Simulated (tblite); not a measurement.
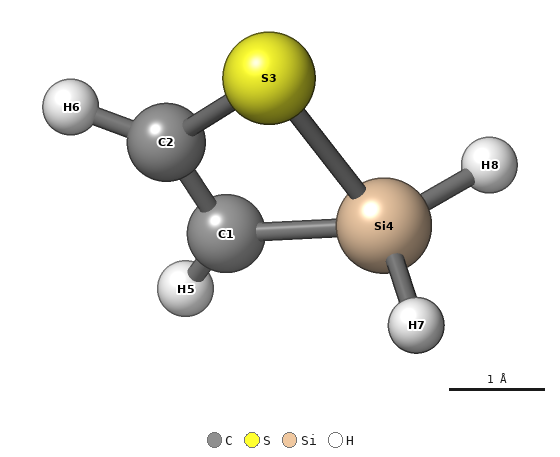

*The input geometry (ball-and-stick view, seen at a tilt; atoms are numbered from 1 in the order of the input).*

Bond lengths as drawn: C–C 1.34 Å, C–H 1.08 Å, C–S 1.76 Å, C–Si 1.87 Å, H–Si 1.45 Å and S–Si 2.22 Å.

# Polarizability calculation, with input and output: C$_{2}$H$_{4}$SSi

- system: C$_{2}$H$_{4}$SSi, SMILES C1=CS[SiH2]1
- method: GFN2-xTB, R-SCC (tblite 0.8.0)

The geometry comes from this level: GFN2-xTB.

### Input (run.py)
```python
# GFN2-xTB finite-field polarizability
import json
import numpy as np
from tblite.interface import Calculator
from tblite.library import ffi
from tblite.interface import symbols_to_numbers

symbols = list(map(str, np.loadtxt("input.xyz", skiprows=2, usecols=0, dtype=str, ndmin=1)))
numbers = np.array(symbols_to_numbers(symbols))
positions = np.loadtxt("input.xyz", skiprows=2, usecols=(1, 2, 3), ndmin=2) / 0.529177210903

def dipole(field):
    xtb = Calculator("GFN2-xTB", numbers, positions, charge=0, uhf=0)
    xtb.set("verbosity", 0)
    xtb.set("accuracy", 0.01)
    xtb.add("electric-field", ffi.new("double[3]", list(field)))
    return xtb.singlepoint()

F = 0.001  # field step, atomic units
wfn = dipole([0.0, 0.0, 0.0])
alpha = np.array([(dipole(F * v).get('dipole') - dipole(-F * v).get('dipole')) / (2 * F) for v in np.eye(3)])
print(f"E = {wfn.get('energy'):.8f} Eh")
print("polarizability tensor (bohr^3)")
for row in alpha:
    print("".join(f"{v:12.4f}" for v in row))
w = np.linalg.eigvalsh((alpha + alpha.T) / 2)
print("principal values", np.round(w, 3), " isotropic %.3f" % w.mean())
out = {k: np.asarray(wfn.get(k)).tolist() for k in ("energy", "gradient", "charges", "dipole", "orbital-energies", "orbital-occupations")}
out.update(symbols=symbols, positions=(positions * 0.529177210903).tolist(), alpha=alpha.tolist())
json.dump(out, open("results.json", "w"))
```

### File input.xyz
```
8

C     -0.565060     0.729580    -0.101720
C      0.547700     0.994480     0.599370
S      1.531110    -0.454110     0.725760
Si    -0.242740    -1.081220    -0.454960
H     -1.342930     1.437980    -0.328850
H      0.878970     1.911970     1.055080
H     -0.988850    -2.076860     0.297020
H      0.181810    -1.461820    -1.791710
```

Run as:
```bash
python run.py
```

### The program's output
```
E = -11.26082236 Eh
polarizability tensor (bohr^3)
     77.7680      0.0619     16.8642
      0.0619     70.0026      6.5847
     16.8641      6.5847     59.1609
principal values [47.756 70.792 88.383]  isotropic 68.977
```

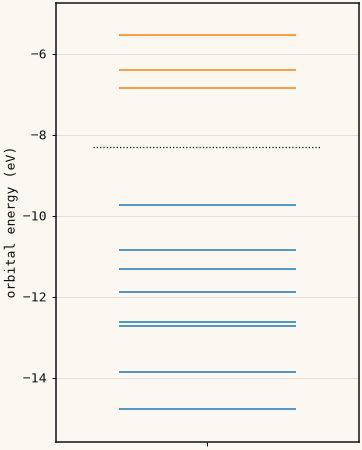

*Orbital energies near the frontier; the dotted line parts filled from empty levels, and levels within 0.02 eV of each other stand side by side.*

Highest filled −9.74 eV, lowest empty −6.85 eV, 2.89 eV apart.

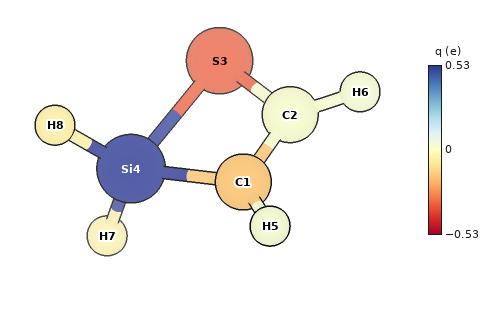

*Mulliken charges, as the colour of each atom (ball-and-stick view, seen at an oblique angle; atoms are numbered from 1 in the order of the input).*

By element: C −0.16 to +0.02, S −0.35, Si +0.51 and H −0.05 to +0.04 e.

### Results in brief

```json
{"quantity": "outcome", "value": "converged"}
{"quantity": "total energy", "value": "−11.260822 hartree"}
{"quantity": "basis functions", "value": "30"}
{"quantity": "largest force", "value": "0.014 eV/Å"}
{"quantity": "HOMO", "value": "−9.74 eV"}
{"quantity": "LUMO", "value": "−6.85 eV"}
{"quantity": "dipole moment", "value": "3.23 D"}
{"quantity": "hardware", "value": "1 thread of Intel Xeon @ 2.70GHz, 189 GiB of memory available, shared host"}
{"quantity": "peak memory", "value": "0.067 GiB"}
```

Run time: the tblite run behind this (8 atoms in its input) needed 0.2 s of wall time on one thread of Intel Xeon at 2.7 GHz. The machine was shared, so the time is rough.
